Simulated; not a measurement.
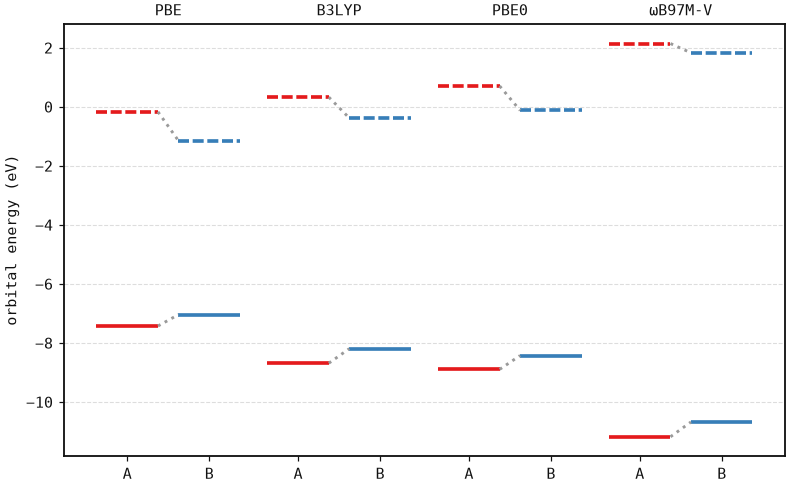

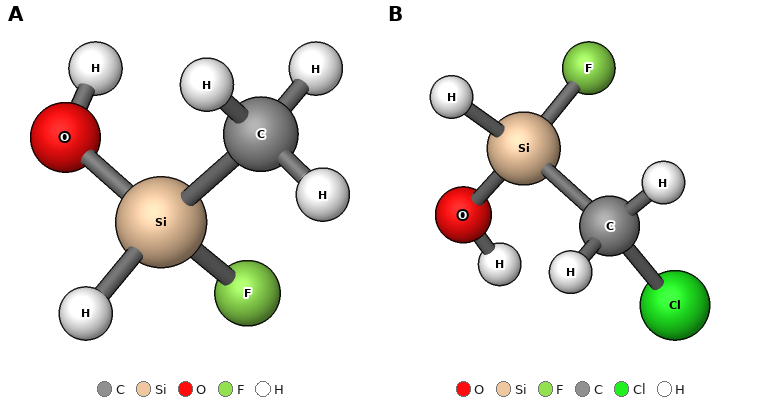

One change: A, CH₅FOSi (SMILES C[Si@@H](O)F), becomes B, CH₄ClFOSi (SMILES O[Si@H](F)CCl). H on C is replaced by Cl. HOMO (solid) and LUMO (dashed) computed in def2-TZVPP at PBE0-D4/def2-TZVP geometries, both minima by their frequencies, gas phase. Empty levels above zero depend strongly on the basis.

Question: What does the change do to HOMO and LUMO?

Answer: PBE: the HOMO rises by 0.39 eV, the LUMO falls by 0.98 eV, and the separation goes from 7.26 to 5.89 eV. B3LYP: the HOMO rises by 0.49 eV, the LUMO falls by 0.71 eV, and the separation goes from 9.01 to 7.81 eV. PBE0: the HOMO rises by 0.47 eV, the LUMO falls by 0.83 eV, and the separation goes from 9.60 to 8.30 eV. ωB97M-V: the HOMO rises by 0.50 eV, the LUMO falls by 0.31 eV, and the separation goes from 13.32 to 12.51 eV.

Question: Do the functionals agree on the effect?

Answer: They agree on the direction for both levels; the HOMO shift lies between 0.39 and 0.50 eV and the LUMO shift between −0.98 and −0.31 eV, while the separations themselves differ by up to 6.6 eV between functionals.

Note: one conformer of each flexible molecule.
